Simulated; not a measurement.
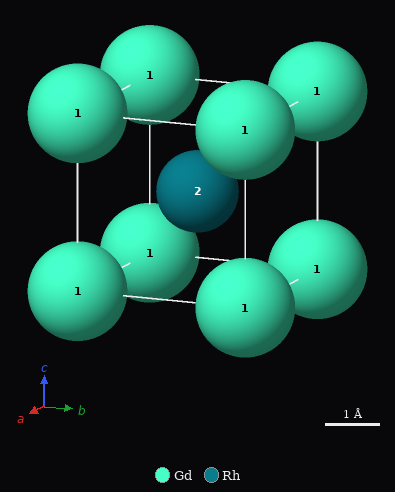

The input geometry (spheres-only view of the cell of the calculation, seen slightly off an axis; atoms are numbered from 1 in the order of the input). An atom can appear more than once, as a periodic image.

GdRh: single-point calculation

The run: single-point calculation of GdRh (2 atoms in the cell). Method and program: DFT PBE, scalar-relativistic, plane waves, PAW, spin-polarised.

The structure was built on a prototype by a generator; it need not be a known phase. Figures and captions count atoms from 1; the log counts them from 0 in places.

**The program's output**
```
Gd: projections on atomic orbitals take those of the free atom [Kr 4d10] 4f7 5s2 5p6 5d1 6s2, of charge +0.00 (hamiltonian.pseudopotentials.projection_atoms); the dataset's partial waves leave at most 2.5e-4 of an orbital's norm unspanned inside its sphere
Engine: dft, x86_64-unknown-linux-gnu
Pseudopotentials: kind: paw
Pseudopotential: Gd, paw, valence charge 18, recommended cutoff 420 eV (normal), Gd.paw
Pseudopotential: Rh, paw, valence charge 17, recommended cutoff 420 eV (normal), Rh.paw
Functional definition: PBE
  parameter kappa = 0.804
  parameter beta = 0.06672455060314922
  exchange = pbe_x(kappa = kappa, mu = beta*pi^2/3)
  correlation = pbe_c(beta = beta)
Crystal: 2 atoms, lattice volume = 40.530 Å³
Basis set: ecut = 420 eV, 751 PW (Γ), exchange–correlation on 48×48×48 points (8 copies of the dense FFT grid, shifted against one another)
Bands: 26, of which v1, the nominal top of the filled ones, is band 18 counted from 1 (17 counted from 0)
Symmetry: 48 space group operations
Space group: Pm-3m (ITA 221), of the structure as read, at distance tolerance 3.4e-5 Å
Magnetic group: BNS 221.92 (UNI 1594), of the structure as read, at distance tolerance 3.4e-5 Å
k-points: 20 of 216
Non-local potential: Gd, projectors of the file, l = 0: 3, l = 1: 2, l = 2: 2, l = 3: 3
Non-local potential: Rh, projectors of the file, l = 0: 3, l = 1: 2, l = 2: 2, l = 3: 1
PAW form: soft (Blöchl's): semilocal exchange-correlation on the pseudo side does not see the compensation charge
PAW one-centre angular grid: Gd, 590 points (default); XC on 64 Gauss nodes
PAW one-centre angular grid: Rh, 590 points (default); XC on 64 Gauss nodes
Initial density: superposition of atomic densities (chi_scale 0.1, normalization cell, long waves kept (reshape's long-wave potential 0.00 eV rms))
Starting moments: Σ|m| = 7 μB on 1 of 2 sites
Initial wavefunctions: pseudopotential atomic-orbital guess
Functional: x = pbe(κ = 0.804, μ = 0.2195149727645171), c = pbe(β = 0.06672455060314922)
SCF iter   1: F=—  HF=-15749.900859 eV  |F-HF|=—  |Δ(HF+E_count)|=         —  Δρ=7.16e-1 (↑3.32e-1 ↓7.16e-1)  dr2=5.70e2  dr2_m=2.12e1  M=1.570 μB ∫|m|=1.570 μB  β_m=0.03  ethr=3.10e-3  ⟨swp⟩=5.3  Hψ=3854  notcnv=0
Mixer restart at iter 1: flushing history
preconditioner: auto → Kerker (q_TF=auto, 2.662 Å⁻¹)  [metal: Δε(μ)=0.018 eV  Ē_g=9.875 eV  σ=0.100 eV  W_gap=0.10  n_scr=18 (ndim 8)  ℏωp=29.2 eV  f_vac=0.000  D(μ)=4.01/eV (n_scr^D=56)]
spin=Collinear: Kerker preconditioning applied to the charge; magnetization (m = ρ↑ − ρ↓) channel mixes plain (no charge-response kernel on spin).
SCF iter   2: F=—  HF=-15739.541568 eV  |F-HF|=—  |Δ(HF+E_count)|=    1.04e1  Δρ=2.66e-1 (↑2.66e-1 ↓1.90e-1)  dr2=1.15e2  dr2_m=4.53e0  M=5.600 μB ∫|m|=5.706 μB  β_m=0.09  ethr=3.10e-3  ⟨swp⟩=3.0  Hψ=2085  notcnv=0  defer=75
Mixer restart at iter 2: flushing history
SCF iter   3: F=—  HF=-15736.264834 eV  |F-HF|=—  |Δ(HF+E_count)|=    3.28e0  Δρ=2.67e-1 (↑1.97e-1 ↓2.67e-1)  dr2=1.24e1  dr2_m=1.80e1  M=7.244 μB ∫|m|=7.713 μB  β_m=0.23  ethr=3.10e-3  ⟨swp⟩=3.7  Hψ=2359  notcnv=0  defer=58
Mixer restart at iter 3: flushing history
SCF iter   4: F=—  HF=-15735.207101 eV  |F-HF|=—  |Δ(HF+E_count)|=    1.06e0  Δρ=2.13e-1 (↑1.54e-1 ↓2.13e-1)  dr2=8.02e0  dr2_m=1.12e1  M=7.156 μB ∫|m|=7.606 μB  β_m=0.40  ethr=3.10e-3  ⟨swp⟩=2.6  Hψ=2100  notcnv=0  defer=45
Mixer restart at iter 4: flushing history
SCF iter   5: F=—  HF=-15733.819392 eV  |F-HF|=—  |Δ(HF+E_count)|=    1.39e0  Δρ=1.37e-1 (↑9.67e-2 ↓1.37e-1)  dr2=3.77e0  dr2_m=4.48e0  M=7.021 μB ∫|m|=7.485 μB  β_m=0.77  ethr=3.10e-3  ⟨swp⟩=2.2  Hψ=1969  notcnv=0  defer=48
Mixer restart at iter 5: flushing history
SCF iter   6: F=—  HF=-15732.699692 eV  |F-HF|=—  |Δ(HF+E_count)|=    1.12e0  Δρ=4.58e-2 (↑2.55e-2 ↓4.58e-2)  dr2=5.50e-1  dr2_m=3.70e-1  M=6.810 μB ∫|m|=7.288 μB  β_m=0.30  ethr=3.10e-3  ⟨swp⟩=2.2  Hψ=2137  notcnv=0  defer=52
Mixer restart at iter 6: flushing history
spin-set hold released at iteration 6 (site moments contracting): the magnetisation degrees of freedom join the quasi-Newton model from the next iteration; the mixer history was flushed
SCF iter   7: F=—  HF=-15734.653342 eV  |F-HF|=—  |Δ(HF+E_count)|=    1.95e0  Δρ=3.61e-2 (↑1.82e-2 ↓3.61e-2)  dr2=9.84e-2  dr2_m=2.52e-1  M=6.890 μB ∫|m|=7.294 μB  β_m=0.65  ethr=1.57e-3  ⟨swp⟩=2.0  Hψ=1900  notcnv=0  defer=54
SCF iter   8: F=—  HF=-15736.826952 eV  |F-HF|=—  |Δ(HF+E_count)|=    2.17e0  Δρ=3.32e-2 (↑3.32e-2 ↓3.03e-2)  dr2=2.28e0  dr2_m=1.82e-2  M=6.827 μB ∫|m|=7.282 μB  β_m=0.53  ethr=2.81e-4  ⟨swp⟩=2.6  Hψ=2220  notcnv=0  defer=55
SCF iter   9: F=—  HF=-15736.598352 eV  |F-HF|=—  |Δ(HF+E_count)|=   2.29e-1  Δρ=6.13e-3 (↑5.86e-3 ↓6.13e-3)  dr2=6.76e-2  dr2_m=3.92e-4  M=6.923 μB ∫|m|=7.275 μB  β_m=0.49  ethr=2.81e-4  ⟨swp⟩=2.4  Hψ=2307  notcnv=0  defer=51
SCF iter  10: F=—  HF=-15736.587573 eV  |F-HF|=—  |Δ(HF+E_count)|=   1.08e-2  Δρ=2.41e-3 (↑1.76e-3 ↓2.41e-3)  dr2=7.00e-3  dr2_m=1.48e-4  M=6.889 μB ∫|m|=7.260 μB  β_m=0.72  ethr=1.93e-4  ⟨swp⟩=2.1  Hψ=1596  notcnv=0  defer=52
SCF iter  11: F=—  HF=-15736.584857 eV  |F-HF|=—  |Δ(HF+E_count)|=   2.72e-3  Δρ=5.97e-4 (↑4.49e-4 ↓5.97e-4)  dr2=2.36e-4  dr2_m=4.12e-5  M=6.866 μB ∫|m|=7.242 μB  β_m=0.86  ethr=2.00e-5  ⟨swp⟩=2.1  Hψ=1681  notcnv=0  defer=52
SCF iter  12: F=—  HF=-15736.585136 eV  |F-HF|=—  |Δ(HF+E_count)|=   2.79e-4  Δρ=4.69e-4 (↑2.50e-4 ↓4.69e-4)  dr2=9.06e-5  dr2_m=1.83e-5  M=6.861 μB ∫|m|=7.238 μB  β_m=0.93  ethr=6.73e-7  ⟨swp⟩=2.1  Hψ=1518  notcnv=0  defer=52
SCF iter  13: F=—  HF=-15736.585185 eV  |F-HF|=—  |Δ(HF+E_count)|=   4.92e-5  Δρ=1.02e-4 (↑5.24e-5 ↓1.02e-4)  dr2=6.65e-6  dr2_m=1.20e-6  M=6.858 μB ∫|m|=7.238 μB  β_m=0.97  ethr=2.59e-7  ⟨swp⟩=2.4  Hψ=1491  notcnv=0  defer=52
SCF iter  14: F=—  HF=-15736.585188 eV  |F-HF|=—  |Δ(HF+E_count)|=   2.43e-6  Δρ=3.12e-5 (↑3.12e-5 ↓2.08e-5)  dr2=2.36e-7  dr2_m=1.92e-7  M=6.857 μB ∫|m|=7.238 μB  β_m=0.98  ethr=1.90e-8  ⟨swp⟩=2.1  Hψ=1510  notcnv=0  defer=52
SCF iter  15: F=-15736.585188 eV  HF=-15736.585188 eV  |F-HF|=1.24e-8  |Δ(HF+E_count)|=   2.45e-7  Δρ=1.67e-5 (↑1.11e-5 ↓1.67e-5)  dr2=2.53e-8  dr2_m=6.95e-8  M=6.856 μB ∫|m|=7.238 μB  ethr=2.86e-10  ⟨swp⟩=10.2  Hψ=5134  notcnv=0
SCF 1 converged in 15 iterations: F = -15736.585188 eV  dr2 = 2.53e-8
  greatest PAW one-centre occupation: 1.000 electrons in one spin orbital (limit 2), on the Rh atom at site 1 (counted from 0), in its partial waves of l = 0
```

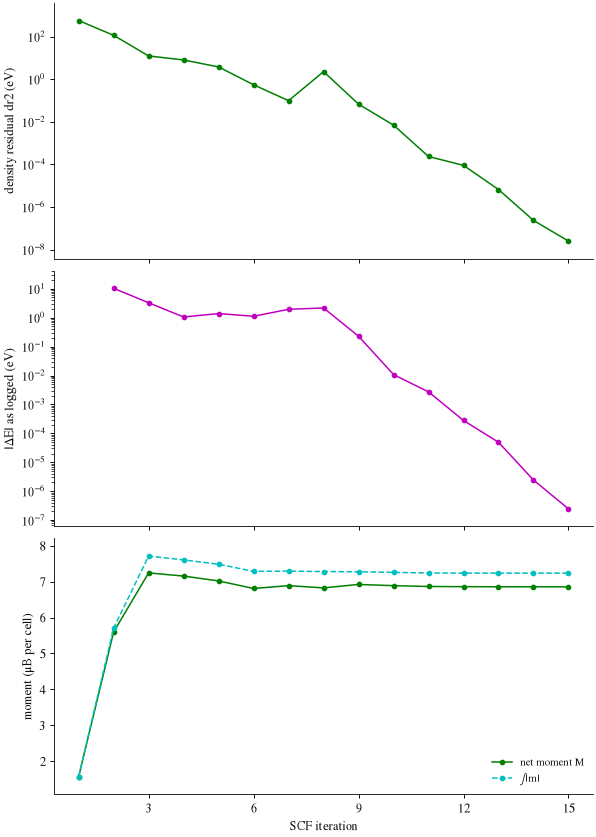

Convergence of the self-consistent field: density residual dr2, size of the energy change and magnetic moment against the SCF iteration. The residual comes down, with one marked jump up, by a factor of about 25, at step 8. The net moment goes from 1.6 to 6.9 μB per cell.

```
SCF converged after 15 iterations
Magnetization: 6.8560 μB (20.9280 up, 14.0720 down)
Absolute magnetization: 7.2380 μB (∫|ρ↑−ρ↓|, with the PAW one-centre terms)
Spin contamination: 0.1657 ħ² per cell (⟨S²⟩ above its minimum at these occupations)
Per-site moments (μB) at R_I (Å): [(6.940002026487315, 1.2271044975588024), (-0.18775323510434286, 1.2271044975588024)]
Free energy (F): -15736.585188 eV
Harris-Foulkes:  -15736.585188 eV  (|F-HF|=1.24e-8)
Internal energy: -15736.572085 eV  (E = F + TS)
E sigma→0 (E₀):  -15736.578636 eV
Entropy (-TS):   -0.013103 eV (-6.552 meV/atom)
Fermi energy:    17.578964 eV
--- Per-component energies (eV) ---
  E_band       = -83.682387
  E_kinetic    = 980.634375
  E_local      = -3590.982880  (includes V_loc(G=0)·N_el)
  E_nonlocal   = 647.231271
  E_hartree    = 1395.378070
  E_xc         = -456.413149
  E_vxc        = -533.096304  (∫ρ·V_xc dr)
  E_paw        = -10038.201359  (= ΣΔE_a)
  E_vpaw       = -378.216657  (= ΣTr[D̂ρ^β])
  E_aug_tail   = 0.000892  (compensation charges beyond the density's cutoff)
  E_ewald      = -4674.219304
  E_smearing   = -0.013103  (= −TS)
  E_closure    = -0.000000  (closes the sum)
  Σ components = -15736.585188   (vs F -15736.585188, Δ=0.00e0)
--- Forces (eV/Å), atoms counted from 1 ---
  atom   1  Gd    -0.00000000     0.00000000    -0.00000000
  atom   2  Rh     0.00000000     0.00000000    -0.00000000
  max |Σ_I F_I| component: 8.05e-29 eV/Å
--- Stress (GPa, compression-positive) ---
        2.469418       0.000000       0.000000
        0.000000       2.469418       0.000000
        0.000000       0.000000       2.469418
  P = ⅓ Tr σ = 2.4694 GPa (24.694 kbar)
--- Band table (eV; the first three rows and the last of 40) ---
  k-point 0 ↑: bands = ["-60.3025", "-28.2152", "-28.2152", "-28.2152", "-27.0275", "-4.2264", "-4.2264", "-4.2264", "11.7011", "13.5089", "13.5089", "13.5089", "13.5464", "13.5464", "13.5464", "13.5908", "13.6800", "13.6800", "15.9312", "15.9312", "15.9312", "19.6152", "19.6152", "23.6559", "23.6559", "23.6559"]
  k-point 1 ↑: bands = ["-60.3022", "-28.2287", "-28.2145", "-28.2145", "-27.0098", "-4.3982", "-4.2172", "-4.2172", "12.2485", "13.3501", "13.4967", "13.5034", "13.5034", "13.5508", "13.5508", "13.5568", "14.0548", "14.0705", "15.9363", "15.9363", "16.0592", "19.1913", "19.7629", "22.0400", "22.0400", "23.4260"]
  k-point 2 ↑: bands = ["-60.3016", "-28.2549", "-28.2132", "-28.2132", "-26.9751", "-4.7241", "-4.1986", "-4.1986", "13.2542", "13.4158", "13.4702", "13.4702", "13.4955", "13.5852", "13.5852", "13.6576", "14.7128", "14.7986", "15.9780", "15.9780", "16.3241", "18.2336", "19.2369", "20.3710", "20.3710", "22.9629"]
  k-point 19 ↓: bands = ["-60.4307", "-28.3755", "-28.3755", "-28.3755", "-23.8391", "-2.5728", "-2.5728", "-2.5728", "15.4549", "15.4549", "15.4549", "16.7305", "16.7305", "16.7305", "16.8438", "16.8438", "18.2915", "18.6637", "18.6637", "18.6637", "18.8261", "18.8261", "18.8261", "23.1721", "26.1106", "26.1106"]
--- Löwdin populations: 2 sites ---
  site symbol       q [e]    m [muB]
     0     Gd     17.8869     7.0517
     1     Rh     17.0336    -0.1939
  spilling = 0.002271 (of n_electrons = 35.000000)
```

**File populations.tsv**
```
# site	symbol	l	j	q_up	q_dn
# orbitals = lowdin
# n_electrons = 35.000000
# spilling = 0.002271
# projection_atom_Gd: [Kr 4d10] 4f7 5s2 5p6 5d1 6s2
0	Gd	0_5S	-	0.975148	0.978076
0	Gd	0_6S	-	0.330929	0.307235
0	Gd	1_5P	-	2.981621	2.970092
0	Gd	2_5D	-	1.189670	1.020138
0	Gd	3_4F	-	6.991957	0.142058
1	Rh	0_4S	-	0.989817	0.989541
1	Rh	0_5S	-	0.330396	0.361365
1	Rh	1_4P	-	2.987092	2.985409
1	Rh	2_4D	-	4.112559	4.277403
```

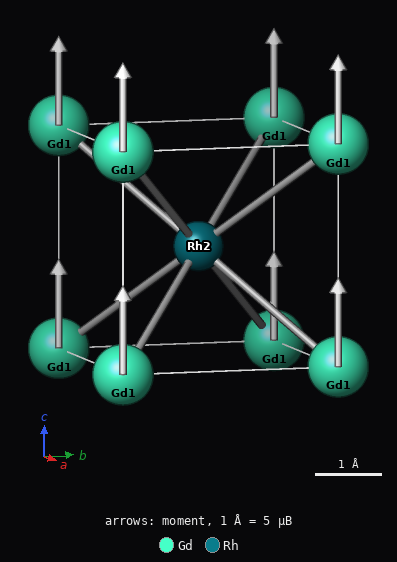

Magnetic moments of the sites as white arrows (ball-and-stick view of the cell of the calculation, seen slightly off an axis; atoms are numbered from 1 in the order of the input); small moments hardly show. The run is collinear, so the axis drawn is arbitrary. Site moments: Gd1 (6.94 μB); Rh2 (−0.19 μB). They are counted near the atoms and needn't add up to the moment of the cell.

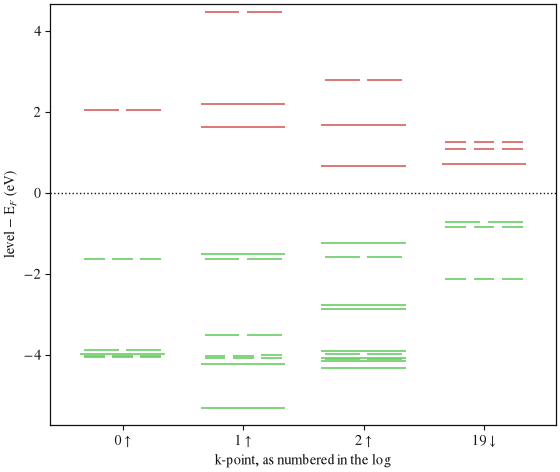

Kohn–Sham levels near the Fermi level (dotted) at the few k-points that the log prints; levels within 0.02 eV of each other stand side by side. The system is metallic on the full mesh.

The run was set up as follows.

**The input**
```yaml
crystal:
  lattice:
    - [3.4350017551, 0.0, 0.0]
    - [0.0, 3.4350017551, 0.0]
    - [0.0, 0.0, 3.4350017551]
  atoms:
    - { symbol: Gd, position: [0.0, 0.0, 0.0], spin: 7.0 }
    - { symbol: Rh, position: [0.5, 0.5, 0.5] }
basis:
  ecutwfc: 420
kpoints:
  mp_grid: { grid: [6, 6, 6] }
hamiltonian:
  xc: pbe
scf:
  occupations: { method: gaussian, width: 0.1 }
  lower_state_search: "off"
output:
  forces: true
  stress: true
  eigenvalues: true
  populations: true
magnetization:
  spin_polarized: true
```

Launch command:
```bash
dft run input.yaml --threads 2 --pin off --max-ram 5632MiB --backend cpu --events-out ev --progress --plain --runs-dir out
```

**Summary**

| quantity | value |
| --- | --- |
| outcome | converged |
| space group (tolerance 0.01 Å) | Pm-3m (221) |
| electrons treated | 35 |
| free energy | −15736.5852 eV |
| Fermi energy | 17.579 eV |
| gap on the k-point mesh | none (metallic) |
| net moment of the cell | 6.86 μB |
| integrated absolute moment | 7.24 μB |
| pressure | 2.47 GPa |
| largest force (length of the vector) | under 0.001 eV/Å |
| hardware | 2 threads of Intel Xeon (Sapphire Rapids), 16 GiB of memory available, shared host |
| wall time | 1.5 s (CPU time 2.8 s) |
| peak memory | 0.39 GiB |

**Remarks**

The electronic state found may not be the lowest one.
